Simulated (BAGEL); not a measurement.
# B3LYP/6-31G(d) (density fitting with qzvpp-jkfit, spherical functions) run of CH4ClFSi (SMILES C[SiH](F)Cl)

Aim: the energy change on altering one bond length of CH4ClFSi at B3LYP/6-31G* (density fitting with qzvpp-jkfit, spherical functions), from 2 runs. 

The results are computed with BAGEL 1.2.2.

4 further runs of the same task are left out: 2 that didn't finish, 2 set aside as unsound or not needed.

## (1) The molecule

The species is CH4ClFSi (8 atoms), meant as a singlet with charge 0. SMILES: `C[SiH](F)Cl`. Geometry: relaxed at PBE0-D4/def2-TZVP.

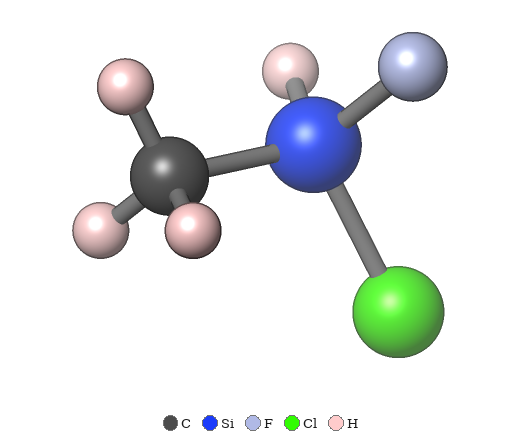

The structure, seen from a chosen angle (carbon dark grey, silicon blue, fluorine light blue, chlorine green, hydrogen pink).

## (2) The energy at B3LYP/6-31G(d) (density fitting with qzvpp-jkfit, spherical functions)

input.json reads:

```json
{ "bagel": [

{
  "title": "molecule",
  "basis": "6-31gs.json",
  "df_basis": "qzvpp-jkfit",
  "angstrom": true,
  "geometry": [
    { "atom": "C", "xyz": [   -0.276700,    0.958300,    0.083800 ] },
    { "atom": "Si", "xyz": [    0.364000,   -0.761800,   -0.084200 ] },
    { "atom": "F", "xyz": [    0.846000,   -1.290000,    1.340200 ] },
    { "atom": "Cl", "xyz": [   -1.120000,   -2.010100,   -0.735500 ] },
    { "atom": "H", "xyz": [    0.509800,    1.621300,    0.453200 ] },
    { "atom": "H", "xyz": [   -0.620600,    1.332800,   -0.882900 ] },
    { "atom": "H", "xyz": [   -1.115000,    0.988300,    0.783200 ] },
    { "atom": "H", "xyz": [    1.504600,   -0.895900,   -1.013600 ] }
  ]
},
{ "title": "ks", "xc_func": "b3lyp" },
{ "title": "print", "file": "orbitals.molden", "orbitals": true }

]}
```

The basis set 6-31G* is read from a file made from the Basis Set Exchange's data (not shown).

Command:

```console
$ BAGEL_NUM_THREADS=1 BAGEL input.json > input.out
```

Log:

```text
* using 1 threads per process

  ===============================================================
  ===============================================================

  *** Geometry ***

  { "atom" : "C", "xyz" : [     -0.522887,      1.810925,      0.158359 ] },
  { "atom" : "Si", "xyz" : [      0.687860,     -1.439593,     -0.159115 ] },
  { "atom" : "F", "xyz" : [      1.598708,     -2.437747,      2.532611 ] },
  { "atom" : "Cl", "xyz" : [     -2.116493,     -3.798538,     -1.389894 ] },
  { "atom" : "H", "xyz" : [      0.963382,      3.063813,      0.856424 ] },
  { "atom" : "H", "xyz" : [     -1.172764,      2.518627,     -1.668439 ] },
  { "atom" : "H", "xyz" : [     -2.107045,      1.867616,      1.480034 ] },
  { "atom" : "H", "xyz" : [      2.843282,     -1.693006,     -1.915426 ] },

  Number of auxiliary basis functions:      480

  Since a DF basis is specified, we compute 2- and 3-index integrals:
    o Being stored without compression. Storage requirement is 0.020 GB

  Number of basis functions:       72
  Number of electrons      :       50

    * METHOD: MOLECULE                             0.32

  *** Kohn-Sham DFT ***

    * Removing 14642 points whose weight is below 1.00e-10
    * Grid points: 104606

  === Nuclear Repulsion ===
   224.3356438901

       - DIIS with orbital gradients will be used.

  === KS iteration (b3lyp / 6-31gs.json) ===
      0       -856.59943807          0.12918696           0.49
      1       -798.78417268          0.19285786           0.47
      2       -809.94050616          0.15531369           0.50
      3       -878.83338396          0.11660486           0.49
      4       -887.35360364          0.05718199           0.50
      5       -889.90949032          0.02257835           0.49
      6       -890.10699754          0.01094040           0.41
      7       -890.15790574          0.00337203           0.34
      8       -890.16197473          0.00121985           0.33
      9       -890.16258279          0.00035849           0.33
     10       -890.16264143          0.00011086           0.34
     11       -890.16264696          0.00003191           0.35
     12       -890.16264745          0.00000351           0.35
     13       -890.16264746          0.00000138           0.34
     14       -890.16264746          0.00000053           0.37
     15       -890.16264746          0.00000027           0.40
     16       -890.16264746          0.00000005           0.42
     17       -890.16264746          0.00000002           0.43
     18       -890.16264746          0.00000000           0.43
    * SCF iteration converged.

    * Permanent dipole moment:
           (   -0.166774,    -0.877770,     0.177821) a.u.

    * METHOD: KS                                   8.45

    * METHOD: PRINT                                0.02

  ===============================================================
```

Run time: 9 s. Hardware: 1 thread of Intel Xeon Platinum 8375C at 2.90GHz (Ice Lake), shared host; peak memory 0.39 GiB.

## (3) The distorted shape

input.json reads:

```json
{ "bagel" : [

{
  "title" : "molecule",
  "basis" : "6-31gs.json",
  "df_basis" : "qzvpp-jkfit",
  "angstrom" : "true",
  "geometry" : [
    { "atom" : "C", "xyz" : [       0.465314,       1.582462,       0.409456 ] },
    { "atom" : "Si", "xyz" : [       1.106014,      -0.137638,       0.241456 ] },
    { "atom" : "F", "xyz" : [       1.588014,      -0.665838,       1.665856 ] },
    { "atom" : "Cl", "xyz" : [      -1.120000,      -2.010100,      -0.735500 ] },
    { "atom" : "H", "xyz" : [       1.251814,       2.245462,       0.778856 ] },
    { "atom" : "H", "xyz" : [       0.121414,       1.956962,      -0.557244 ] },
    { "atom" : "H", "xyz" : [      -0.372986,       1.612462,       1.108856 ] },
    { "atom" : "H", "xyz" : [       2.246614,      -0.271738,      -0.687944 ] }
  ]
},

{ "title" : "ks", "xc_func" : "b3lyp" },

{ "title" : "print", "file" : "orbitals.molden", "orbitals" : "true" }

]}
```

The basis set 6-31G* is read from a file made from the Basis Set Exchange's data (not shown).

Command:

```console
$ BAGEL_NUM_THREADS=1 BAGEL input.json > input.out
```

Log:

```text
* using 1 threads per process

  ===============================================================
  ===============================================================

  *** Geometry ***

  { "atom" : "C", "xyz" : [      0.879316,      2.990420,      0.773760 ] },
  { "atom" : "Si", "xyz" : [      2.090064,     -0.260098,      0.456286 ] },
  { "atom" : "F", "xyz" : [      3.000912,     -1.258251,      3.148012 ] },
  { "atom" : "Cl", "xyz" : [     -2.116493,     -3.798538,     -1.389894 ] },
  { "atom" : "H", "xyz" : [      2.365586,      4.243308,      1.471825 ] },
  { "atom" : "H", "xyz" : [      0.229439,      3.698122,     -1.053039 ] },
  { "atom" : "H", "xyz" : [     -0.704841,      3.047112,      2.095434 ] },
  { "atom" : "H", "xyz" : [      4.245485,     -0.513510,     -1.300026 ] },

  Number of auxiliary basis functions:      480

  Since a DF basis is specified, we compute 2- and 3-index integrals:
    o Being stored without compression. Storage requirement is 0.020 GB

  Number of basis functions:       72
  Number of electrons      :       50

    * METHOD: MOLECULE                             0.39

  *** Kohn-Sham DFT ***

    * Removing 13542 points whose weight is below 1.00e-10
    * Grid points: 105706

  === Nuclear Repulsion ===
   191.4467819797

       - DIIS with orbital gradients will be used.

  === KS iteration (b3lyp / 6-31gs.json) ===
      0       -861.43569405          0.12896870           0.58
      1       -804.17775821          0.18001708           0.54
      2       -843.91217485          0.12727605           0.54
      3       -868.93908842          0.11512969           0.54
      4       -882.03661500          0.09504466           0.55
      5       -889.69186639          0.02232850           0.55
      6       -889.93704461          0.01779547           0.57
      7       -890.02627292          0.00702216           0.56
      8       -890.05866191          0.00308660           0.53
      9       -890.06946101          0.00048286           0.54
     10       -890.06954652          0.00016435           0.53
     11       -890.06957014          0.00004395           0.53
     12       -890.06957104          0.00001026           0.55
     13       -890.06957107          0.00000679           0.56
     14       -890.06957109          0.00000084           0.54
     15       -890.06957109          0.00000015           0.54
     16       -890.06957109          0.00000010           0.55
     17       -890.06957109          0.00000002           0.53
     18       -890.06957109          0.00000001           0.48
    * SCF iteration converged.

    * Permanent dipole moment:
           (   -1.382171,    -2.061304,    -0.369663) a.u.

    * METHOD: KS                                  11.21

    * METHOD: PRINT                                0.02

  ===============================================================
```

It took 12 s on 1 thread of Intel Xeon Platinum 8375C at 2.90GHz (Ice Lake), shared host; peak memory 0.39 GiB.

## (4) What came out

Level: B3LYP/6-31G* (density fitting with qzvpp-jkfit, spherical functions).

```
                                                           quantity          value
                                          first shape: total energy  -890.16265 Eh
                                         first shape: dipole moment         2.32 D
                                           first shape: HOMO energy       -8.59 eV
                                           first shape: LUMO energy        0.90 eV
                                         first shape: HOMO–LUMO gap        9.50 eV
                                      distorted shape: total energy  -890.06957 Eh
                                     distorted shape: dipole moment         6.38 D
                                       distorted shape: HOMO energy       -7.13 eV
                                       distorted shape: LUMO energy       -3.56 eV
                                     distorted shape: HOMO–LUMO gap        3.57 eV
energy change with the Si2–Cl4 bond stretched from 2.046 to 3.069 Å       2.533 eV
```

With the Si2–Cl4 bond stretched from 2.046 to 3.069 Å the energy rises by 2.53 eV (244 kJ/mol). The first shape isn't relaxed at this level, so the change isn't measured from a minimum. A restricted reference can't describe the breaking bond well at this length.
